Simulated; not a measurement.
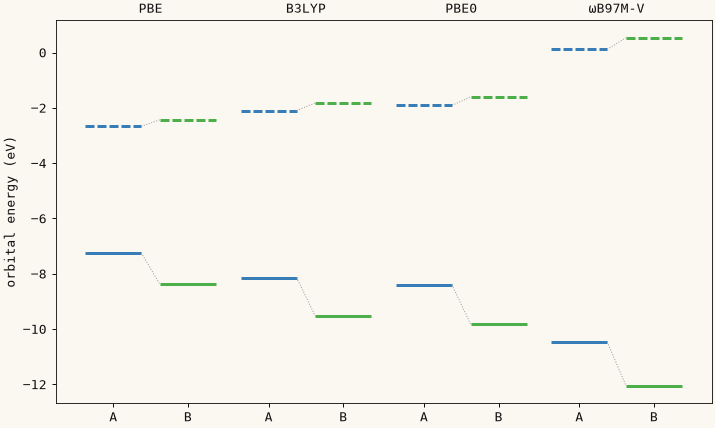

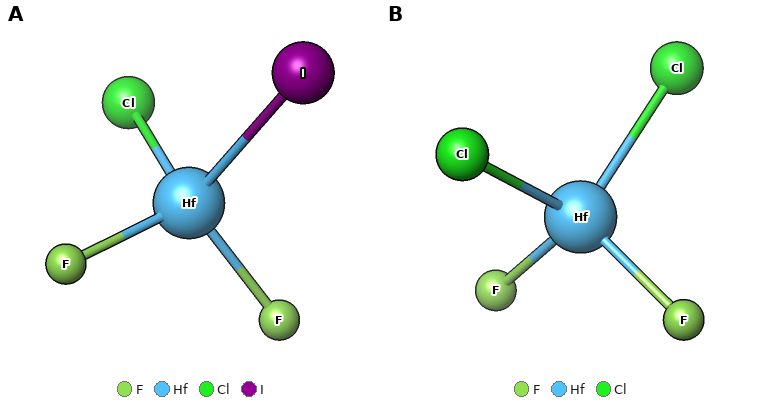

One change: A, HfIClF₂ (SMILES [F][Hf]([F])([Cl])[I]), becomes B, HfCl₂F₂ (SMILES [F][Hf]([F])([Cl])[Cl]). I on Hf is replaced by Cl. HOMO (solid) and LUMO (dashed) computed in def2-TZVPP at PBE0-D4/def2-TZVP geometries, both minima by their frequencies, gas phase. Empty levels above zero depend strongly on the basis.

> What does the change do to HOMO and LUMO?

PBE: the HOMO falls by 1.14 eV, the LUMO rises by 0.24 eV, and the separation goes from 4.58 to 5.95 eV. B3LYP: the HOMO falls by 1.39 eV, the LUMO rises by 0.28 eV, and the separation goes from 6.04 to 7.70 eV. PBE0: the HOMO falls by 1.42 eV, the LUMO rises by 0.30 eV, and the separation goes from 6.49 to 8.21 eV. ωB97M-V: the HOMO falls by 1.58 eV, the LUMO rises by 0.42 eV, and the separation goes from 10.59 to 12.58 eV.

> Do the functionals agree on the effect?

They agree on the direction for both levels; the HOMO shift lies between −1.58 and −1.14 eV and the LUMO shift between 0.24 and 0.42 eV, while the separations themselves differ by up to 6.6 eV between functionals.

Note: core potentials past krypton; spin-orbit coupling is left out, and with I and Hf it can shift these values.
